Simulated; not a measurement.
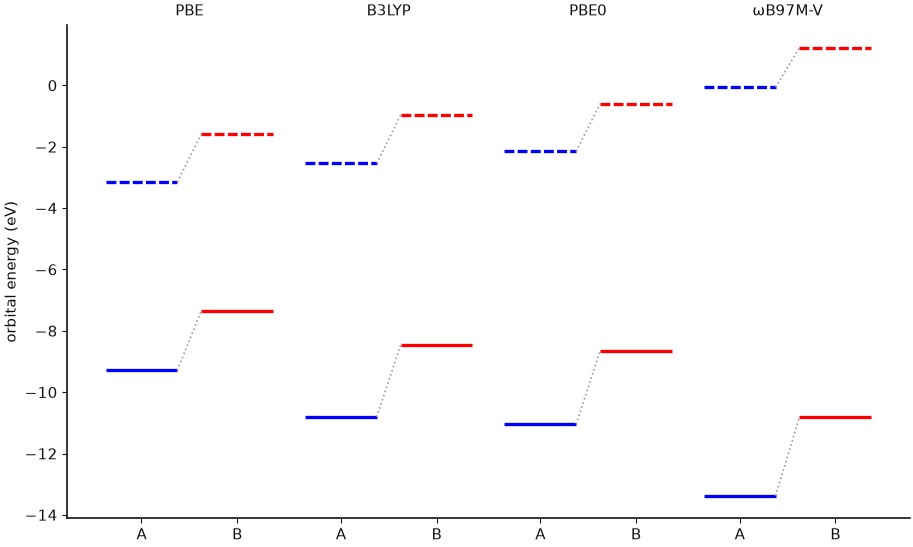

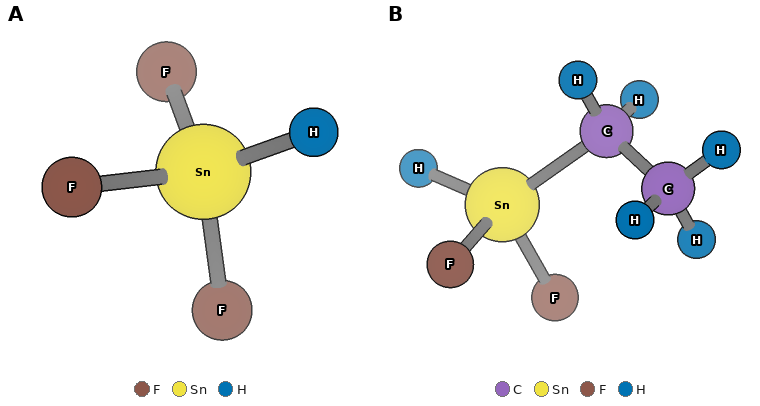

One change: A, SnHF₃ (SMILES [F][SnH]([F])[F]), becomes B, C₂H₆F₂Sn (SMILES C[CH2][SnH]([F])[F]). F on Sn is replaced by C₂H₅. HOMO (solid) and LUMO (dashed) computed in def2-TZVPP at PBE0-D4/def2-TZVP geometries, both minima by their frequencies, gas phase. Empty levels above zero depend strongly on the basis.

What does the change do to HOMO and LUMO?

Answer. PBE: the HOMO rises by 1.94 eV, the LUMO rises by 1.57 eV, and the separation goes from 6.13 to 5.76 eV. B3LYP: the HOMO rises by 2.35 eV, the LUMO rises by 1.58 eV, and the separation goes from 8.26 to 7.49 eV. PBE0: the HOMO rises by 2.40 eV, the LUMO rises by 1.55 eV, and the separation goes from 8.90 to 8.05 eV. ωB97M-V: the HOMO rises by 2.57 eV, the LUMO rises by 1.29 eV, and the separation goes from 13.32 to 12.04 eV.

Do the functionals agree on the effect?

Answer. They agree on the direction for both levels; the HOMO shift lies between 1.94 and 2.57 eV and the LUMO shift between 1.29 and 1.58 eV, while the separations themselves differ by up to 7.2 eV between functionals.

Caveats: core potentials past krypton; spin-orbit coupling is left out, and with Sn it can shift these values; one conformer of each flexible molecule.
